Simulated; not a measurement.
# Lattice dynamics of (GaAs)3(MgS)1 [001] superlattice, started as zinc blende, part 2 of 2

How does (GaAs)3(MgS)1 [001] superlattice, started as zinc blende vibrate, and is this structure a minimum?

DFT LDA, scalar-relativistic, plane waves, PAW.

So far: The structure; Rough relaxation; Relaxation. The relaxed cell has a, b, c = 3.957, 3.996, 11.252 Å (conventional setting).

The structure was built from a prototype and need not be the compound's stable phase.

## (4) Relaxing to small forces for the phonons

Phonons need a cell at rest on their own settings, so the relaxation is repeated with tight tolerances on forces and stress, using the mesh and the filling of the phonon run that follows.

Input file input.yaml:

```yaml
crystal:
  lattice:
    - [2.7981965556, 2.7981965556, 0.0]
    - [-2.825881131, 2.825881131, 0.0]
    - [0.0, 0.0, 11.2517868282]
  atoms:
    - { symbol: As, position: [0.5, 0.0, 0.1229473697] }
    - { symbol: As, position: [1.0, 0.5, 0.3709875953] }
    - { symbol: As, position: [0.5, 0.0, 0.6180757907] }
    - { symbol: Ga, position: [0.0, 0.0, 0.0028560819] }
    - { symbol: Ga, position: [0.5, 0.5, 0.2493345318] }
    - { symbol: Ga, position: [0.0, 0.0, 0.4983585577] }
    - { symbol: Mg, position: [0.5, 0.5, 0.7509000373] }
    - { symbol: S, position: [1.0, 0.5, 0.8865400356] }
kpoints:
  mp_grid: { grid: [12, 12, 4] }
hamiltonian:
  xc: lda
scf:
  occupations: { method: methfessel_paxton, width: 0.2 }
output:
  forces: true
  stress: true
  eigenvalues: true
  write_density: true
  write_potential: true
  elf: true
  volumetric_format: npy
relax:
  adjacent_minimum: "off"
  f_tol: 0.001
  max_steps: 60
  cell: { stress_tol: 0.01 }
```

Launch:

```bash
$ dft run input.yaml --threads 4 --pin off --max-ram 14336MiB --backend cpu --events-out ev --progress --plain --runs-dir out
```

Numbers of over 12 decimals in the logs are rounded to 6 here.

The log of the run:

```text
[...]
Crystal: 8 atoms, lattice volume = 177.944 Å³
Basis set: ecut = 420 eV, 3461 PW (Γ)
Bands: 60, of which v1, the nominal top of the filled ones, is band 50 counted from 1 (49 counted from 0)
Symmetry: 4 space group operations
[...]
k-points: 147 of 576 (time reversal used)
[...]
- [-2.825887, 2.825887, 0]
    - [0.0, 0, 11.251720]
  atoms:
    - { symbol: As, position: [0.5, 0, 0.122951] }
    - { symbol: As, position: [1.000000, 0.500000, 0.371002] }
    - { symbol: As, position: [0.5, 0, 0.618084] }
    - { symbol: Ga, position: [0, 0, 0.00287181] }
    - { symbol: Ga, position: [0.500000, 0.5, 0.249346] }
    - { symbol: Ga, position: [0, 0, 0.498386] }
    - { symbol: Mg, position: [0.500000, 0.5, 0.750830] }
    - { symbol: S, position: [1.000000, 0.500000, 0.886530] }
[key lines of the parts left out:]
SCF converged after 7 iterations
Free energy (F): -28216.841982 eV
Fermi energy:    7.723646 eV
P = ⅓ Tr σ = 0.0001 GPa (0.001 kbar)
```

Run time: 2.7 min. Hardware: 4 threads of Arm Neoverse V2, shared host; peak memory 1.3 GiB; 11 min of CPU time.

Little changed from the start: no atom moved by 0.005 Å and no cell edge by 0.1 %.

This step gave:

* pressure: 1.12e-4 GPa

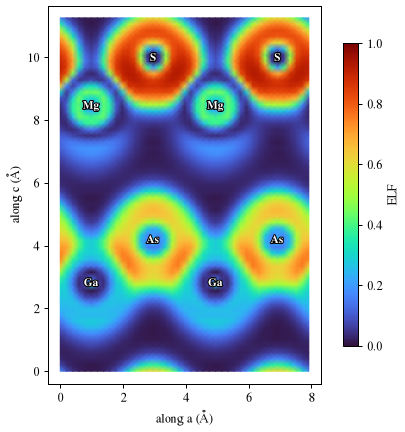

ELF in the ac plane at fractional y = 0.500, with atoms of As and Ga and Mg and S within 0.2 Å of it. It is the smooth field of the valence electrons, not physical close to the nuclei. The map starts off the cell's origin, so that atoms lie inside it.

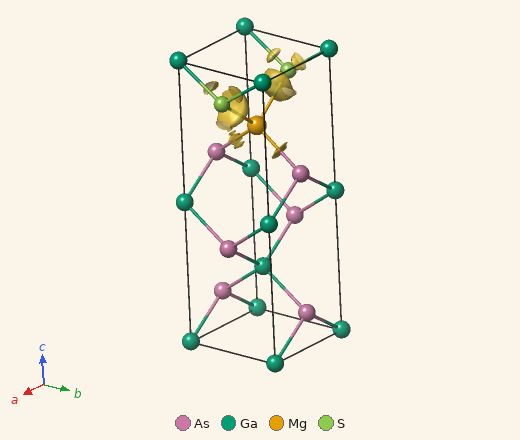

Surface of ELF = 0.85.

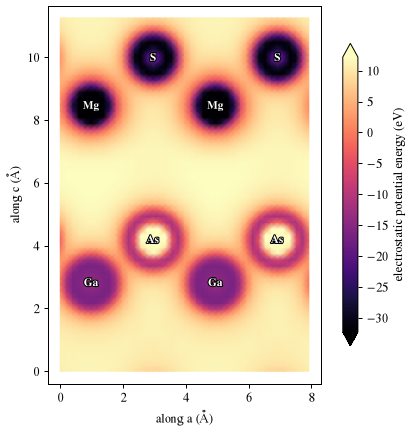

Electrostatic potential energy in the ac plane at fractional y = 0.500, with atoms of As and Ga and Mg and S within 0.2 Å of it. With pseudopotentials it is smooth inside the atoms' cores, unlike the true potential. The map starts off the cell's origin, so that atoms lie inside it.

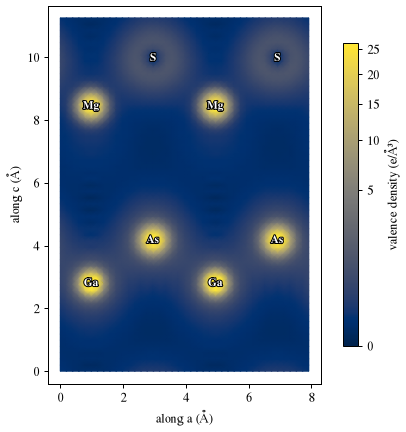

Valence density in the ac plane at fractional y = 0.500, with atoms of As and Ga and Mg and S within 0.2 Å of it. It is the smooth field of the valence electrons, not physical close to the nuclei. The map starts off the cell's origin, so that atoms lie inside it. The colour scale is stretched toward low values.

The largest force component left is 0.085 meV/Å and the pressure is 0.000 GPa, within the tolerances set. The cell now holds 22.24 Å³/atom.

## (5) Linear response at the zone centre

The zone centre is the only wavevector solved here; it holds the modes that light can see, as far as symmetry allows. No field response is asked, since the mesh shows no gap.

Input file input.yaml:

```yaml
crystal:
  lattice:
    - [2.7980716465, 2.7980716465, 0.0]
    - [-2.8258871235, 2.8258871235, 0.0]
    - [0.0, 0.0, 11.2517200442]
  atoms:
    - { symbol: As, position: [0.5, 0.0, 0.1229510925] }
    - { symbol: As, position: [1.0, 0.5, 0.3710015129] }
    - { symbol: As, position: [0.5, 0.0, 0.6180840792] }
    - { symbol: Ga, position: [0.0, 0.0, 0.0028718072] }
    - { symbol: Ga, position: [0.5, 0.5, 0.2493459244] }
    - { symbol: Ga, position: [0.0, 0.0, 0.4983856078] }
    - { symbol: Mg, position: [0.5, 0.5, 0.750829773] }
    - { symbol: S, position: [1.0, 0.5, 0.8865302029] }
kpoints:
  mp_grid: { grid: [12, 12, 4] }
hamiltonian:
  xc: lda
scf:
  occupations: { method: methfessel_paxton, width: 0.2 }
output:
  eigenvalues: true
phonons:
  method: dfpt
```

The log of the run:

```text
zone centre: on kpoints.mp_grid the ground state, and the responses unless they are solved on pairs of k-points, stand on 222 of the mesh's 576 k-points, reduced under 2 symmetry operations, with k and −k counted as one. Each operation leaves every solved displacement unchanged or reverses it
[...]
Crystal: 8 atoms, lattice volume = 177.935 Å³
Basis set: ecut = 420 eV, 3461 PW (Γ), exchange–correlation on 54×54×160 points (8 copies of the dense FFT grid, shifted against one another)
Bands: 60, of which v1, the nominal top of the filled ones, is band 50 counted from 1 (49 counted from 0)
Symmetry: 4 space group operations
k-points: 222 of 576 (irreducible under 2 space group operations, time reversal used)
[...]
SCF iter   1: F=—  HF=-28216.860982 eV  |F-HF|=—  |Δ(HF+E_count)|=         —  Δρ=5.76e-3  dr2=7.00e-2  ethr=1.77e-3  ⟨swp⟩=6.0  Hψ=44626  notcnv=0
[...]
SCF iter  12: F=-28216.841986 eV  HF=-28216.841986 eV  |F-HF|=7.28e-12  |Δ(HF+E_count)|=  7.28e-12  S|Δr|=    0.00e0  Δρ=4.78e-8  dr2=3.01e-12  ethr=1.00e-12  ⟨swp⟩=10.8  Hψ=69828  notcnv=0
SCF 1 converged in 12 iterations: F = -28216.841986 eV  dr2 = 3.01e-12
[...]
DFPT response loops at Γ: preconditioner auto → Kerker (q_TF=auto, 2.478 Å⁻¹) (partly filled bands, converged f_vac=0.052); β = 1.00, the filter's whole step (`scf.mixing.beta` (0.50) is not read by the response loops under this deck's `scf.mixing.preconditioner`; to damp them name `kerker` or `kerker_dos`, under which they read `scf.mixing.beta`, and type it under 1.00, their step now; both keys bind the ground state too); Broyden in place of MSR1
SCF converged after 12 iterations
[...]
Free energy (F): -28216.841986 eV
[...]
Internal energy: -28216.842032 eV  (E = F + TS)
E sigma→0 (E₀):  -28216.841997 eV
Entropy (-TS):   0.000046 eV (0.006 meV/atom)
Fermi energy:    7.723646 eV
[...]
--- Band table (eV; the first three rows and the last of 222) ---
  k-point 0: bands = [... 46 lower, 6.0351, 6.7060, 7.0214, 7.4947, 7.6446, 8.5453, 8.7663, 9.5130, ... 6 higher]
  k-point 1: bands = [... 46 lower, 6.0972, 6.0979, 6.9573, 7.5758, 7.9797, 8.5910, 8.8137, 9.4731, ... 6 higher]
  k-point 2: bands = [... 46 lower, 6.0128, 6.1613, 6.8847, 7.5045, 8.2675, 8.5797, 9.0083, 9.5098, ... 6 higher]
  k-point 221: bands = [... 46 lower, 4.3344, 4.4440, 5.1205, 5.2127, 9.4057, 9.4567, 9.5061, 9.9020, ... 6 higher]
--- Phonons (Γ-DFPT): 16 representative perturbations + reference, on 222 of 576 k-points (Σ response iterations 55) ---
  k mesh reduced under 2 symmetry operations, with k and −k counted as one. Each operation leaves every solved displacement unchanged or reverses it
  ASR residual: 5.017e-5 → 0.000e0 eV/Å²; symmetrization residual: 5.299e-6 eV/Å²
  ASR residual per site (eV/Å²): 4.81e-5 5.02e-5 3.71e-5 1.06e-5 6.45e-6 2.27e-5 3.09e-5 9.31e-6
  Γ frequencies (cm⁻¹): 0.00 0.00 0.00 56.47 59.45 61.80 73.93 76.15 88.17 119.04 150.27 229.92 230.49 234.38 245.11 255.92 263.49 264.98 271.77 279.35 284.30 292.27 326.80 332.64
  non-analytic LO–TO correction: not included (Born effective charges unavailable; polar crystals: no LO–TO splitting at Γ)
```

The job ended after 18 min (4 threads; peak memory 6.8 GiB).

The column dr2 measures how far the density is from self-consistency, as an energy; F and HF (Harris–Foulkes) agree once it is small.

Numbers from this step:

- sum-rule residual before enforcement: 5.02e-5 eV/Å²
- point group: mm2
- highest optical mode at the zone centre (no LO-TO term): 332.6 cm⁻¹
- lowest optical zone-centre mode: 56.47 cm⁻¹

Patterns of degenerate modes are one choice out of their space. The modes at Γ (shares of kinetic energy by element, %):

```
mode  frequency (cm⁻¹)  symmetry  As %  Ga %  Mg %  S %
   1               0.0  acoustic    46    43     5    7
   2               0.0  acoustic    46    43     5    7
   3               0.0  acoustic    46    43     5    7
   4              56.5        B1    43    47     5    6
   5              59.5        B2    50    42     7    1
   6              61.8        B2    57    29    12    2
   7              73.9        B1    45    54     0    0
   8              76.2        B2    13    75     0   11
   9              88.2        B1    12    10    42   36
  10             119.0        A1    49    46     1    3
  11             150.3        A1    40    35    10   15
  12             229.9        B2    37    39     0   24
  13             230.5        A1    74     8     1   17
  14             234.4        B2    41    43     0   16
  15             245.1        A1     9    72    13    5
  16             255.9        B2    32    30     0   38
  17             263.5        B1    50    50     0    0
  18             265.0        A1    47    52     0    0
  19             271.8        B1    53    47     0    0
  20             279.4        B1    39    34    14   13
  21             284.3        A1    31    37    18   14
  22             292.3        B1    12    15    34   39
  23             326.8        A1     4     7    51   39
  24             332.6        B2    23     0    76    1
```

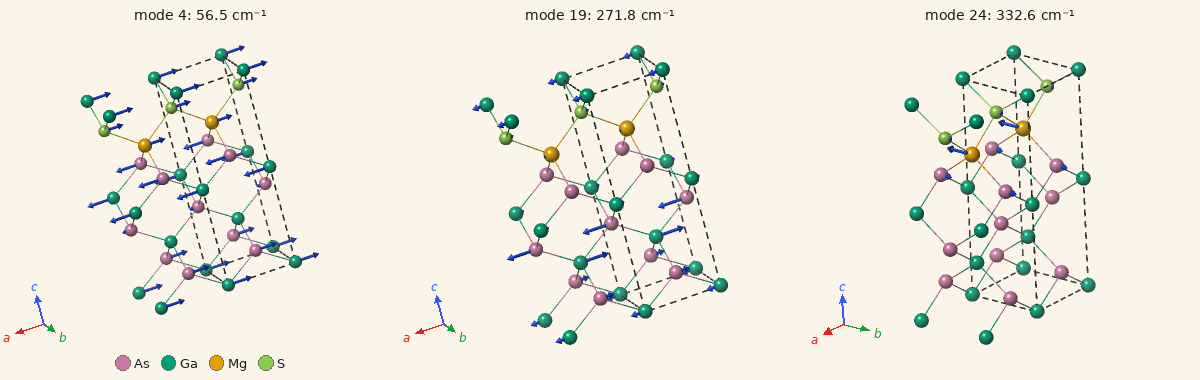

Displacement patterns of modes 4, 19 and 24 at Γ; arrows are exaggerated. 2×1×1 cells are drawn. Some periodic images of atoms are drawn too.

Before it was imposed, the acoustic sum rule was missed by 5.0e-5 eV/Å². Small misses are needed for a sound result but don't prove that mesh and cutoff are converged. The lowest optical mode is real, 56.5 cm⁻¹.

## (6) Another isotope, element Ga, natural mass 69.723 amu

An isotope changes the mass and not the force constants, so no new electronic calculation is needed; the shifts show which modes move this element.

The same force constants with the mass of Ga changed from 69.723 to 70.925 u (phonopy, no LO-TO term). Both lists are sorted by frequency; levels can cross, so a row need not hold one and the same mode. Modes under 3 cm⁻¹ are left out. Isotope shifts, by row:

```
    q  rank  natural mass (cm⁻¹)  changed mass (cm⁻¹)
0 0 0     4                56.47                56.24
0 0 0     5                59.45                59.23
0 0 0     6                 61.8                61.65
0 0 0     7                73.93                73.58
0 0 0     8                76.15                75.66
0 0 0     9                88.17                88.09
0 0 0    10                  119                118.6
0 0 0    11                150.3                149.8
0 0 0    12                229.9                229.2
0 0 0    13                230.5                230.3
0 0 0    14                234.4                233.5
0 0 0    15                245.1                243.6
0 0 0    16                255.9                255.3
0 0 0    17                263.5                262.4
0 0 0    18                  265                263.8
0 0 0    19                271.8                270.7
0 0 0    20                279.4                278.5
0 0 0    21                284.3                283.4
0 0 0    22                292.3                291.9
0 0 0    23                326.8                326.6
0 0 0    24                332.6                332.6
```

A mode of this element alone would shift by -0.85 %. The highest zone-centre frequency without the field goes from 332.6 to 332.6 cm⁻¹ (+0.0 %). The product of the frequency ratios over all optical modes at Γ is 0.936; the product rule, (m/m′)^(3k/2) (M′/M)^(3/2) with k = 3 such atoms and M the mass of the cell, gives 0.936.

## (7) Isotope substitution, element Mg, natural mass 24.305 amu

The same for Mg, from 24.30 to 25.98 u.

The same force constants with the mass of Mg changed from 24.305 to 25.983 u (phonopy, no LO-TO term). Both lists are sorted by frequency; levels can cross, so a row need not hold one and the same mode. Modes under 3 cm⁻¹ are left out. Isotope shifts, by row:

```
    q  rank  natural mass (cm⁻¹)  changed mass (cm⁻¹)
0 0 0     4                56.47                56.37
0 0 0     5                59.45                59.29
0 0 0     6                 61.8                61.56
0 0 0     7                73.93                73.92
0 0 0     8                76.15                76.15
0 0 0     9                88.17                86.91
0 0 0    10                  119                  119
0 0 0    11                150.3                149.7
0 0 0    12                229.9                229.9
0 0 0    13                230.5                230.4
0 0 0    14                234.4                234.4
0 0 0    15                245.1                243.9
0 0 0    16                255.9                255.9
0 0 0    17                263.5                263.5
0 0 0    18                  265                  265
0 0 0    19                271.8                271.8
0 0 0    20                279.4                277.8
0 0 0    21                284.3                282.4
0 0 0    22                292.3                289.4
0 0 0    23                326.8                321.7
0 0 0    24                332.6                324.4
```

A mode of this element alone would shift by -3.28 %. The highest zone-centre frequency without the field goes from 332.6 to 324.4 cm⁻¹ (-2.5 %). The product of the frequency ratios over all optical modes at Γ is 0.909; the product rule, (m/m′)^(3k/2) (M′/M)^(3/2) with k = 1 such atoms and M the mass of the cell, gives 0.909.

## (8) Another isotope, element S, natural mass 32.06 amu

The same for S, from 32.06 to 33.97 u.

The same force constants with the mass of S changed from 32.060 to 33.968 u (phonopy, no LO-TO term). Both lists are sorted by frequency; levels can cross, so a row need not hold one and the same mode. Modes under 3 cm⁻¹ are left out. Isotope shifts, by row:

```
    q  rank  natural mass (cm⁻¹)  changed mass (cm⁻¹)
0 0 0     4                56.47                56.37
0 0 0     5                59.45                59.42
0 0 0     6                 61.8                61.76
0 0 0     7                73.93                73.92
0 0 0     8                76.15                75.89
0 0 0     9                88.17                87.25
0 0 0    10                  119                118.9
0 0 0    11                150.3                149.6
0 0 0    12                229.9                227.8
0 0 0    13                230.5                229.3
0 0 0    14                234.4                233.6
0 0 0    15                245.1                244.8
0 0 0    16                255.9                253.5
0 0 0    17                263.5                263.5
0 0 0    18                  265                264.9
0 0 0    19                271.8                271.7
0 0 0    20                279.4                278.1
0 0 0    21                284.3                283.2
0 0 0    22                292.3                289.4
0 0 0    23                326.8                323.4
0 0 0    24                332.6                332.5
```

A mode of this element alone would shift by -2.85 %. The highest zone-centre frequency without the field goes from 332.6 to 332.5 cm⁻¹ (-0.0 %). The product of the frequency ratios over all optical modes at Γ is 0.922; the product rule, (m/m′)^(3k/2) (M′/M)^(3/2) with k = 1 such atoms and M the mass of the cell, gives 0.922.

## (9) Summary of results

```
space group after relaxation (within 0.01 Å)            : Pmm2
volume per atom                                         : 22.2 Å³
electronic character                                    : no gap on this mesh
highest optical mode at the zone centre (no LO-TO term) : 333 cm⁻¹
lowest optical zone-centre mode                         : 56.5 cm⁻¹
imaginary modes at Γ (the only wavevector solved)       : none
```

**Reading.** The structure is stable against zone-centre distortions, since no mode there is imaginary; other wavevectors were not solved, so zone-boundary instabilities are untested. The optical modes at Γ span 56 to 333 cm⁻¹. No dispersion was computed. The highest mode in this list at Γ, 332.6 cm⁻¹, is mostly motion of Mg (76 % of the kinetic energy). With no gap, or one that is small against the smearing, the frequencies hang on the k mesh and the smearing, most of all near Kohn anomalies. A semilocal functional can close a gap that the real compound would have, so the metallic treatment may be an artefact of the level. The starting cell was built on a prototype and not taken from a measurement, so the phase need not exist. These are harmonic frequencies at zero temperature: anharmonic shifts, linewidths and thermal expansion are left out.

[Logs are printed without paths, hosts, clocks, repeated set-up lines and the standing remarks that a program may print on its own settings, such as how far it seeks lower states.]

[Hosts, paths, dates, database ids (printed as entryN), source tags and the programs' standing remarks are cut or masked in the printed files.]
